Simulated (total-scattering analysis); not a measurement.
# Heat capacity and thermal expansion of fcc Ni

500 atoms of fcc Ni were heated step by step at zero pressure. The method: classical molecular dynamics, EAM Ni-Al-H potential (Angelo, Moody and Baskes, Modell. Simul. Mater. Sci. Eng. 3, 289 (1995)). Each point is an average over 5.2 ps; the energy holds the mean potential energy and 3/2 kT of motion.

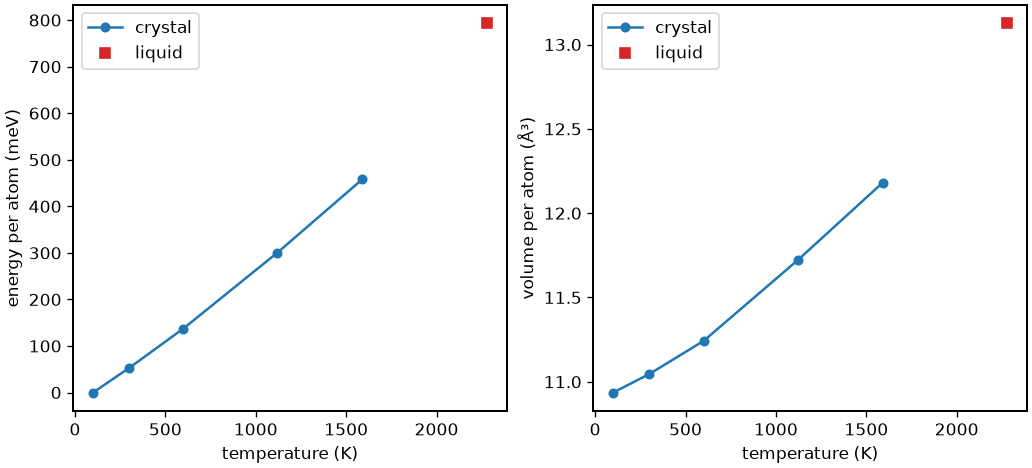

In the crystal the energy rises in a line that grows steeper with temperature. Up to 600 K its slope is 3.20 k per atom (k is Boltzmann's constant). Classical mechanics gives 3 k for atoms on harmonic springs, half in motion and half in the springs: the rule of Dulong and Petit. The small difference comes from forces that aren't quite harmonic. Quantum effects, which this run leaves out, would lower it at low temperature. The volume per atom grows with it. A straight line up to 600 K means a linear expansion coefficient of 19 × 10⁻⁶ per K (a third of the relative slope of the volume). That is this potential's value, not a measured one. The crystal still holds at 1590 K, and the run at 2280 K is liquid. The melting point can't be read off from that: a small perfect crystal without a surface overheats, so it may even lie below 1590 K.

Values given without a source come from calculations.

The run (LAMMPS, dynamics of 29001 steps in all, Ni, 500 atoms) took 26 s on 1 thread of Arm Neoverse V1, shared host.
